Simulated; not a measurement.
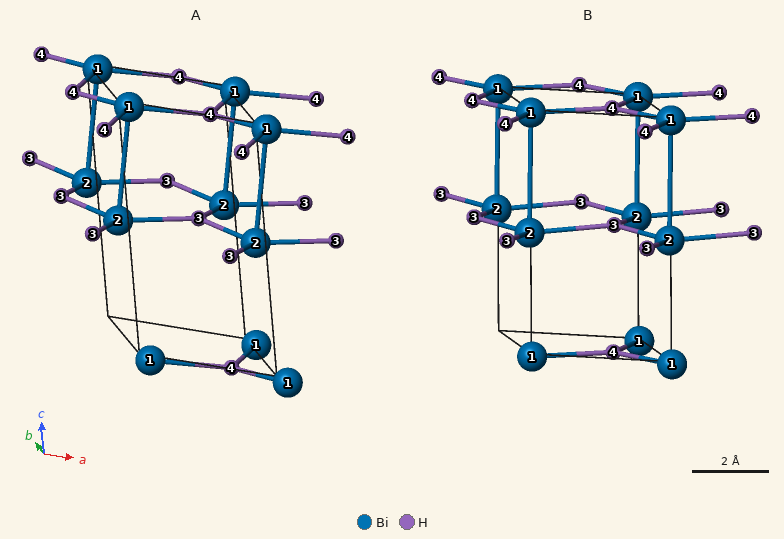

Two geometries of solid BiH (a generated structure, set up in P1) (coarse preliminary run), drawn at one scale. One is the start of a relaxation, the other its converged end. A ball-and-stick model of the cell of the calculation, seen slightly off an axis.

These are results of DFT PBE, scalar-relativistic, plane waves, PAW, not measurements. (plane-wave cutoff 420 eV; k-point mesh 6 × 6 × 4; occupations gaussian; smearing width 0.2 eV; no spin polarisation; cell and atoms relaxed; force threshold 0.025 eV/Å; at most 60 steps)

### Which geometry has the lower energy?

Structure A is the relaxed one. H4 moves most relative to the cell: 0.51 Å along [2 −2 −1]. Largest moves by element: H 0.51 Å, Bi 0.41 Å. The drawn cell changes as follows: a 3.863 → 3.804 Å (−1.5 %), b 3.936 → 3.810 Å (−3.2 %), c 6.508 → 6.726 Å (+3.4 %), α 88.7° → 76.9°, β 91.0° → 102.7°, γ 119.6° → 119.4°; the volume changes by −4.6 %. Some distances before and after: Bi2–H3 2.318 → 2.196 Å, Bi1–H4 2.293 → 2.172 Å, Bi1–Bi2 3.214 → 3.114 Å, Bi2–H3 (another image) 2.292 → 2.195 Å. Bond angles that change, for instance: Bi2–Bi1–H4 91.0° → 86.9°, H4–Bi1–H4 122.5° → 119.3°, Bi1–H4–Bi1 122.5° → 119.3°. The space group stays P1 (No. 1). The energy falls by 33.6 meV per atom in 12 accepted moves (15 points after the start). The largest force component goes from 0.14 to 0.0058 eV/Å. The pressure goes from −1.18 to 0.02 GPa. The line search rejected the trial steps at points 9, 10 of the run. At 1 point the geometry stayed and the basis and grid were re-selected for the new cell (energy shift of 0.5 meV per atom at most each time). The run took 4 min on 1 thread of Arm Neoverse V1 (shared host), peak memory 0.43 GiB.
